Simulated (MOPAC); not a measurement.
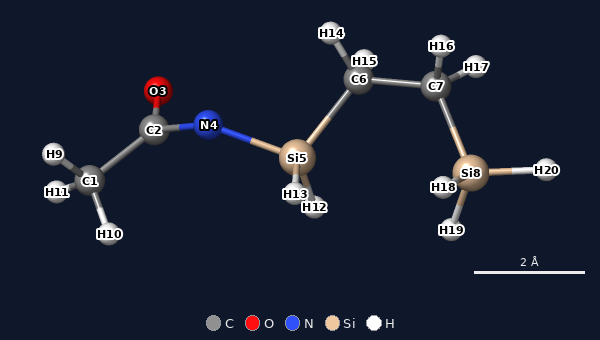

*The structure as given in the input (ball-and-stick view, seen at a tilt; atoms are numbered from 1 in the order of the input).*

Bond lengths as drawn: C–C 1.53 Å, C–H 1.11 Å, C–N 1.38 Å, C–O 1.23 Å, C–Si 1.81 Å, H–Si 1.38 Å and N–Si 1.74 Å.

## Irc calculation, with input and output: C$_{4}$H$_{12}$NOSi$_{2}$ (part 1 of 2)

System: C$_{4}$H$_{12}$NOSi$_{2}$, multiplicity 2, SMILES CC(=O)[N][SiH2]CC[SiH3].
Method: MNDO, unrestricted (MOPAC 23.2.5).

The geometry was optimised with MNDO.

## The input (input.mop)
```
MNDO CYCLES=60 IRC=1* X-PRIORITY=0.15 UHF DOUBLET AUX(PRECISION=6) THREADS=1
job C4H12NOSi2
CC(=O)[N][SiH2]CC[SiH3]
C      0.005667 1     0.019253 1    -0.012600 1
C      1.531817 1    -0.008931 1     0.012141 1
O      2.248565 1     0.993893 1     0.040298 1
N      2.111677 1    -1.257863 1     0.094249 1
Si     2.939006 1    -2.376907 1    -0.956542 1
C      4.646915 1    -2.525131 1    -0.371967 1
C      5.508781 1    -3.702901 1    -0.816133 1
Si     4.908678 1    -4.930267 1    -2.007408 1
H     -0.393353 1    -0.194137 1     0.999840 1
H     -0.404043 1    -0.733405 1    -0.715736 1
H     -0.367482 1     1.013783 1    -0.329058 1
H      2.875422 1    -1.900248 1    -2.249789 1
H      2.226991 1    -3.554605 1    -0.859763 1
H      4.631579 1    -2.514950 1     0.741745 1
H      5.173057 1    -1.584885 1    -0.655729 1
H      5.816713 1    -4.269344 1     0.092828 1
H      6.460371 1    -3.295284 1    -1.228715 1
H      4.070394 1    -5.830501 1    -1.387689 1
H      4.220436 1    -4.310986 1    -3.028607 1
H      5.982301 1    -5.609741 1    -2.538048 1
```

Launch command:
```bash
mopac input.mop
```

## The program's output
```
MOPAC v23.2.5
MNDO CALCULATION RESULTS

 *  MNDO       - The MNDO Hamiltonian to be used
 *  DOUBLET    - SPIN STATE DEFINED AS A DOUBLET
 *  UHF        - UNRESTRICTED HARTREE-FOCK CALCULATION
 *  IRC=N      - INTRINSIC REACTION COORDINATE  1 DEFINED
 *  THREADS=1  - MULTI-THREADING NOT USED
 *  CYCLES=    - DO A MAXIMUM OF 60 STEPS
 *  AUX        - OUTPUT AUXILIARY INFORMATION
 *  X-PRIOR    - GEOMETRY CHANGES TAKE PRIORITY IN DRC
MNDO CYCLES=60 IRC=1* X-PRIORITY=0.15 UHF DOUBLET AUX(PRECISION=6) THREADS=1
 job C4H12NOSi2
 CC(=O)[N][SiH2]CC[SiH3]
   ATOM   CHEMICAL          X               Y               Z
  NUMBER   SYMBOL      (ANGSTROMS)     (ANGSTROMS)     (ANGSTROMS)

     1       C          0.00566700  *   0.01925300  *  -0.01260000  *
     2       C          1.53181700  *  -0.00893100  *   0.01214100  *
     3       O          2.24856500  *   0.99389300  *   0.04029800  *
     4       N          2.11167700  *  -1.25786300  *   0.09424900  *
     5      Si          2.93900600  *  -2.37690700  *  -0.95654200  *
     6       C          4.64691500  *  -2.52513100  *  -0.37196700  *
     7       C          5.50878100  *  -3.70290100  *  -0.81613300  *
     8      Si          4.90867800  *  -4.93026700  *  -2.00740800  *
     9       H         -0.39335300  *  -0.19413700  *   0.99984000  *
    10       H         -0.40404300  *  -0.73340500  *  -0.71573600  *
    11       H         -0.36748200  *   1.01378300  *  -0.32905800  *
    12       H          2.87542200  *  -1.90024800  *  -2.24978900  *
    13       H          2.22699100  *  -3.55460500  *  -0.85976300  *
    14       H          4.63157900  *  -2.51495000  *   0.74174500  *
    15       H          5.17305700  *  -1.58488500  *  -0.65572900  *
    16       H          5.81671300  *  -4.26934400  *   0.09282800  *
    17       H          6.46037100  *  -3.29528400  *  -1.22871500  *
    18       H          4.07039400  *  -5.83050100  *  -1.38768900  *
    19       H          4.22043600  *  -4.31098600  *  -3.02860700  *
    20       H          5.98230100  *  -5.60974100  *  -2.53804800  *

          CARTESIAN COORDINATES

    NO.       ATOM           X           Y           Z

     1         C          0.0057      0.0193     -0.0126
     2         C          1.5318     -0.0089      0.0121
     3         O          2.2486      0.9939      0.0403
     4         N          2.1117     -1.2579      0.0942
     5        Si          2.9390     -2.3769     -0.9565
     6         C          4.6469     -2.5251     -0.3720
     7         C          5.5088     -3.7029     -0.8161
     8        Si          4.9087     -4.9303     -2.0074
     9         H         -0.3934     -0.1941      0.9998
    10         H         -0.4040     -0.7334     -0.7157
    11         H         -0.3675      1.0138     -0.3291
    12         H          2.8754     -1.9002     -2.2498
    13         H          2.2270     -3.5546     -0.8598
    14         H          4.6316     -2.5149      0.7417
    15         H          5.1731     -1.5849     -0.6557
    16         H          5.8167     -4.2693      0.0928
    17         H          6.4604     -3.2953     -1.2287
    18         H          4.0704     -5.8305     -1.3877
    19         H          4.2204     -4.3110     -3.0286
    20         H          5.9823     -5.6097     -2.5380

           Empirical Formula: C4 H12 N O Si2  =    20 atoms

      MOLECULAR POINT GROUP   :   C1

 DOUBLET STATE CALCULATION

          UHF CALCULATION, NO. OF ALPHA ELECTRONS =   24
                           NO. OF BETA  ELECTRONS =   23

          HEAT OF FORMATION =     -41.243580 KCALS/MOLE
 DIPOLE           X         Y         Z       TOTAL
 POINT-CHG.    -1.415    -3.249    -1.653     3.910
 HYBRID         0.477     0.568     0.485     0.886
 SUM           -0.938    -2.680    -1.168     3.071

          GRADIENT NORM =   0.11424

          TIME FOR SCF CALCULATION =    0.02

          TIME FOR DERIVATIVES     =    0.00

          MOLECULAR WEIGHT =  146.32

          ESTIMATED TIME TO COMPLETE CALCULATION =        2.81 SECONDS

    FOR POINT-GROUP C1   THERE ARE   1 UNIQUE SYMMETRY FUNCTIONS.

 STEP:   1 TIME =     0.02 SECS, INTEGRAL =      0.02 TIME LEFT: 172799.96
 STEP:   2 TIME =     0.02 SECS, INTEGRAL =      0.03 TIME LEFT: 172799.95
 STEP:   3 TIME =     0.01 SECS, INTEGRAL =      0.04 TIME LEFT: 172799.94
 STEP:   4 TIME =     0.02 SECS, INTEGRAL =      0.05 TIME LEFT: 172799.92
 STEP:   5 TIME =     0.01 SECS, INTEGRAL =      0.06 TIME LEFT: 172799.91
 STEP:   6 TIME =     0.01 SECS, INTEGRAL =      0.07 TIME LEFT: 172799.91
 STEP:   7 TIME =     0.01 SECS, INTEGRAL =      0.08 TIME LEFT: 172799.90
 STEP:   8 TIME =     0.02 SECS, INTEGRAL =      0.09 TIME LEFT: 172799.88
 STEP:   9 TIME =     0.02 SECS, INTEGRAL =      0.11 TIME LEFT: 172799.87
 STEP:  10 TIME =     0.02 SECS, INTEGRAL =      0.12 TIME LEFT: 172799.85
 STEP:  11 TIME =     0.02 SECS, INTEGRAL =      0.14 TIME LEFT: 172799.84
 STEP:  12 TIME =     0.02 SECS, INTEGRAL =      0.16 TIME LEFT: 172799.82
 STEP:  13 TIME =     0.02 SECS, INTEGRAL =      0.17 TIME LEFT: 172799.80
 STEP:  14 TIME =     0.02 SECS, INTEGRAL =      0.19 TIME LEFT: 172799.79
 STEP:  15 TIME =     0.02 SECS, INTEGRAL =      0.20 TIME LEFT: 172799.77
 STEP:  16 TIME =     0.02 SECS, INTEGRAL =      0.22 TIME LEFT: 172799.76
 STEP:  17 TIME =     0.01 SECS, INTEGRAL =      0.23 TIME LEFT: 172799.75
 STEP:  18 TIME =     0.01 SECS, INTEGRAL =      0.23 TIME LEFT: 172799.74
 STEP:  19 TIME =     0.02 SECS, INTEGRAL =      0.25 TIME LEFT: 172799.73
 STEP:  20 TIME =     0.02 SECS, INTEGRAL =      0.27 TIME LEFT: 172799.71
 STEP:  21 TIME =     0.02 SECS, INTEGRAL =      0.28 TIME LEFT: 172799.70
 STEP:  22 TIME =     0.02 SECS, INTEGRAL =      0.30 TIME LEFT: 172799.68
 STEP:  23 TIME =     0.01 SECS, INTEGRAL =      0.30 TIME LEFT: 172799.67
 STEP:  24 TIME =     0.02 SECS, INTEGRAL =      0.32 TIME LEFT: 172799.66
 STEP:  25 TIME =     0.02 SECS, INTEGRAL =      0.34 TIME LEFT: 172799.64
 STEP:  26 TIME =     0.01 SECS, INTEGRAL =      0.34 TIME LEFT: 172799.63
 STEP:  27 TIME =     0.02 SECS, INTEGRAL =      0.36 TIME LEFT: 172799.62
 STEP:  28 TIME =     0.02 SECS, INTEGRAL =      0.38 TIME LEFT: 172799.60
 STEP:  29 TIME =     0.01 SECS, INTEGRAL =      0.38 TIME LEFT: 172799.59
 STEP:  30 TIME =     0.02 SECS, INTEGRAL =      0.40 TIME LEFT: 172799.58
 STEP:  31 TIME =     0.02 SECS, INTEGRAL =      0.41 TIME LEFT: 172799.56
 STEP:  32 TIME =     0.01 SECS, INTEGRAL =      0.42 TIME LEFT: 172799.55
 STEP:  33 TIME =     0.02 SECS, INTEGRAL =      0.44 TIME LEFT: 172799.54
 STEP:  34 TIME =     0.02 SECS, INTEGRAL =      0.45 TIME LEFT: 172799.52
 STEP:  35 TIME =     0.01 SECS, INTEGRAL =      0.46 TIME LEFT: 172799.52
 STEP:  36 TIME =     0.02 SECS, INTEGRAL =      0.48 TIME LEFT: 172799.50
 STEP:  37 TIME =     0.02 SECS, INTEGRAL =      0.49 TIME LEFT: 172799.48
 STEP:  38 TIME =     0.01 SECS, INTEGRAL =      0.50 TIME LEFT: 172799.48
 STEP:  39 TIME =     0.02 SECS, INTEGRAL =      0.52 TIME LEFT: 172799.46
 STEP:  40 TIME =     0.02 SECS, INTEGRAL =      0.53 TIME LEFT: 172799.45
 STEP:  41 TIME =     0.01 SECS, INTEGRAL =      0.54 TIME LEFT: 172799.44
 STEP:  42 TIME =     0.01 SECS, INTEGRAL =      0.55 TIME LEFT: 172799.43
 STEP:  43 TIME =     0.02 SECS, INTEGRAL =      0.56 TIME LEFT: 172799.41
 STEP:  44 TIME =     0.02 SECS, INTEGRAL =      0.58 TIME LEFT: 172799.40
 STEP:  45 TIME =     0.01 SECS, INTEGRAL =      0.59 TIME LEFT: 172799.39
 STEP:  46 TIME =     0.02 SECS, INTEGRAL =      0.60 TIME LEFT: 172799.38
 STEP:  47 TIME =     0.02 SECS, INTEGRAL =      0.62 TIME LEFT: 172799.36
 STEP:  48 TIME =     0.01 SECS, INTEGRAL =      0.62 TIME LEFT: 172799.35
 STEP:  49 TIME =     0.02 SECS, INTEGRAL =      0.64 TIME LEFT: 172799.34
 STEP:  50 TIME =     0.02 SECS, INTEGRAL =      0.66 TIME LEFT: 172799.32
 STEP:  51 TIME =     0.01 SECS, INTEGRAL =      0.66 TIME LEFT: 172799.31
 STEP:  52 TIME =     0.02 SECS, INTEGRAL =      0.68 TIME LEFT: 172799.30
 STEP:  53 TIME =     0.02 SECS, INTEGRAL =      0.70 TIME LEFT: 172799.28
 STEP:  54 TIME =     0.01 SECS, INTEGRAL =      0.70 TIME LEFT: 172799.27
 STEP:  55 TIME =     0.02 SECS, INTEGRAL =      0.72 TIME LEFT: 172799.26
 STEP:  56 TIME =     0.02 SECS, INTEGRAL =      0.73 TIME LEFT: 172799.24
 STEP:  57 TIME =     0.01 SECS, INTEGRAL =      0.74 TIME LEFT: 172799.23
 STEP:  58 TIME =     0.02 SECS, INTEGRAL =      0.76 TIME LEFT: 172799.22
 STEP:  59 TIME =     0.02 SECS, INTEGRAL =      0.77 TIME LEFT: 172799.20
 STEP:  60 TIME =     0.01 SECS, INTEGRAL =      0.78 TIME LEFT: 172799.20
           INITIAL VELOCITY IN DRC (Angstroms/Femtosecond)
        -0.00149         0.00055        -0.00102
        -0.00156         0.00041        -0.00190
        -0.00135         0.00031         0.00008
        -0.00151         0.00023        -0.00522
         0.00596         0.00699        -0.00690
        -0.01194        -0.02790         0.04127
         0.01944         0.02630        -0.04060
        -0.00677        -0.00709         0.00970
        -0.00088         0.00078        -0.00075
        -0.00202         0.00044        -0.00058
        -0.00161         0.00052        -0.00097
         0.04575         0.03075        -0.00122
        -0.01420         0.01470        -0.04330
        -0.05703        -0.13802         0.04429
        -0.01053         0.00823         0.15497
         0.13517         0.04533        -0.07141
        -0.04486         0.08217        -0.12560
         0.01001         0.00799         0.05151
        -0.03037        -0.03294         0.01113
        -0.01731        -0.01792         0.00191

 GEOMETRY PRIORITY, STEP = 0.1500 ANGSTROMS
```

Run time: the MOPAC run behind this (20 atoms in its input) needed 29 s of wall time on one thread of Arm Neoverse N1. The host was shared with other jobs.
